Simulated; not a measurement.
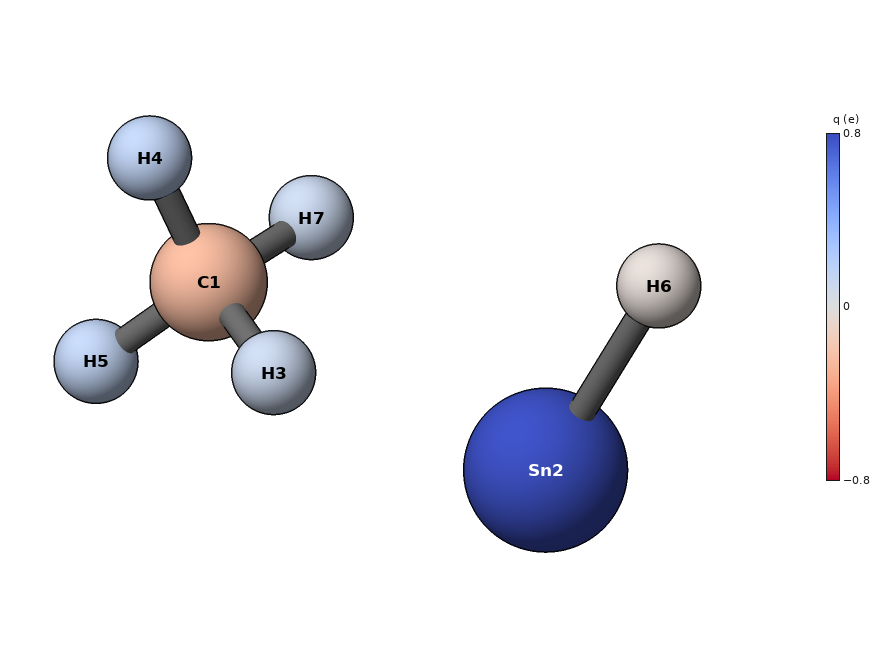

Atoms are coloured by their Mulliken charges. The species has charge +1 and is a spin singlet. The geometry was computed by an optimisation with PBE-D4/def2-SVP. No frequency run is at hand to confirm it as a minimum. Properties computed with RKS PBE-D4/def2-SVP, core potentials on Sn.

Which atom carries the highest charge (most positive or least negative)?

Answer. Sn2 (0.78 e).

And the lowest?

Answer. C1 (−0.25 e).

Give the Mulliken charges atom by atom.

| atom | value (e) |
| --- | --- |
| C1 | −0.25 |
| Sn2 | 0.78 |
| H3 | 0.11 |
| H4 | 0.15 |
| H5 | 0.14 |
| H6 | −0.03 |
| H7 | 0.11 |

Mulliken values depend strongly on the basis set and can even reverse the polarity of a bond.

Cost: the run behind this (7 atoms in its input) took 8 s on 2 threads of Arm Neoverse V2. The host was shared with other jobs. The program was a development build.
